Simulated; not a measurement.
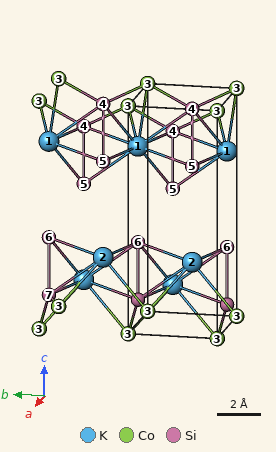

Starting structure of a crystal of K2CoSi4 (a generated structure, set up in P-4m2) (coarse preliminary run). Style: ball-and-stick. Shown: the cell of the calculation, repeated 1 × 2 × 1 with one cell outlined, from a free direction.

Computed with DFT PBE+D3(BJ), scalar-relativistic, plane waves, PAW.

Input file:
```yaml
crystal:
  lattice:
    - [4.24550265, 0.0, 0.0]
    - [0.0, 4.24550265, 0.0]
    - [0.0, 0.0, 10.96854341]
  atoms:
    - { symbol: K, position: [0.5, 0.0, 0.77370415] }
    - { symbol: K, position: [0.0, 0.5, 0.22629585] }
    - { symbol: Co, position: [0.0, 0.0, 0.0], spin: 3.0 }
    - { symbol: Si, position: [0.0, 0.5, 0.89971321] }
    - { symbol: Si, position: [0.0, 0.5, 0.64769509] }
    - { symbol: Si, position: [0.5, 0.0, 0.35230491] }
    - { symbol: Si, position: [0.5, 0.0, 0.10028679] }
basis:
  ecutwfc: 420
kpoints:
  mp_grid: { grid: [4, 4, 2] }
hamiltonian:
  xc: pbe
  dispersion: d3bj
scf:
  occupations: { method: gaussian, width: 0.1 }
  lower_state_search: "off"
output:
  forces: true
  stress: true
  eigenvalues: true
  populations: true
magnetization:
  spin_polarized: true
relax:
  adjacent_minimum: "off"
  f_tol: 0.04
  max_steps: 70
  cell: { stress_tol: 0.4 }
```

Run as
```bash
dft run input.yaml --threads 1 --pin off --max-ram 2560MiB --backend cpu --events-out ev --progress --plain --runs-dir out
```

What does the optimiser find from here?

The largest moves relative to the cell, 2.78 Å, are those of Si5 and Si6. Si6 goes along −c. By element the largest moves are Si 2.78 Å, K 1.46 Å. Co stays in place. Cell: a = b 4.246 → 3.664 Å (−13.7 %), c 10.969 → 12.484 Å (+13.8 %). Volume −15.2 %. Near-neighbour distances that change, for instance: Si4–Si6 5.801 → 2.621 Å, K1–Si4 3.305 → 6.084 Å, Co3–Si5 4.409 → 2.443 Å, K1–Co3 3.266 → 4.661 Å. New near contacts form, among them: Co3–Si5 (4.41 → 2.44 Å), Co3–Si6 (4.41 → 2.44 Å). Near contacts open, among them: K1–Co3 (3.27 → 4.66 Å), K1–Si4 (3.30 → 6.08 Å), K2–Co3 (3.27 → 4.66 Å), K2–Si7 (3.30 → 6.08 Å). Among the angles between lasting bonds that change: K2–Si4–Co3 62.6° → 123.6°, Si6–K2–Si6 130.6° → 88.3°, K2–Si6–K2 130.6° → 88.3°. The space group stays P-4m2 (No. 115). Over 25 accepted moves (27 points after the start) the energy falls by 821 meV per atom. Largest force component: 0.79 eV/Å at the start, 0.028 eV/Å at the end. Pressure: −4.61 GPa at the start and 0.03 GPa at the end. The line search rejected the trial step at point 25 of the run, counted from 0. At 1 point the geometry stayed and the basis and grid were re-selected for the new cell (energy shift of 1.7 meV per atom at most each time). The program noted that the starting moments weren't kept. The run may lie on a higher electronic state than the lowest, so the end point isn't shown to be the ground-state structure.

Final geometry:

```
K Co Si
1.0
     3.66352    0.00000    0.00000
     0.00000    3.66352    0.00000
     0.00000    0.00000   12.48401
K Co Si
2 1 4
Direct
  0.50000 0.00000 0.65665
  0.00000 0.50000 0.34335
  0.00000 0.00000 0.00000
  0.00000 0.50000 0.09760
  0.00000 0.50000 0.87052
  0.50000 0.00000 0.12948
  0.50000 0.00000 0.90240
```

The end point in the same view:

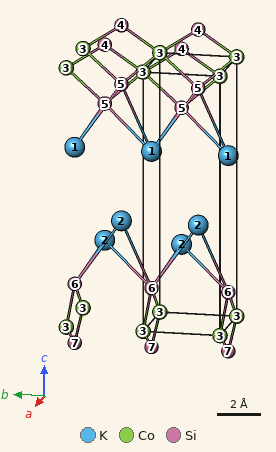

Limits of the set-up: the k-point mesh may be coarse for a cell with partly filled bands.

Timing: the PBE+D3(BJ) cell relaxation behind this (7 atoms in its input) took 20 min of wall time on one thread of Intel Xeon at 2.5 GHz (Skylake/Cascade Lake), with a peak memory of 0.51 GiB. The host was shared, and the program was a development build.
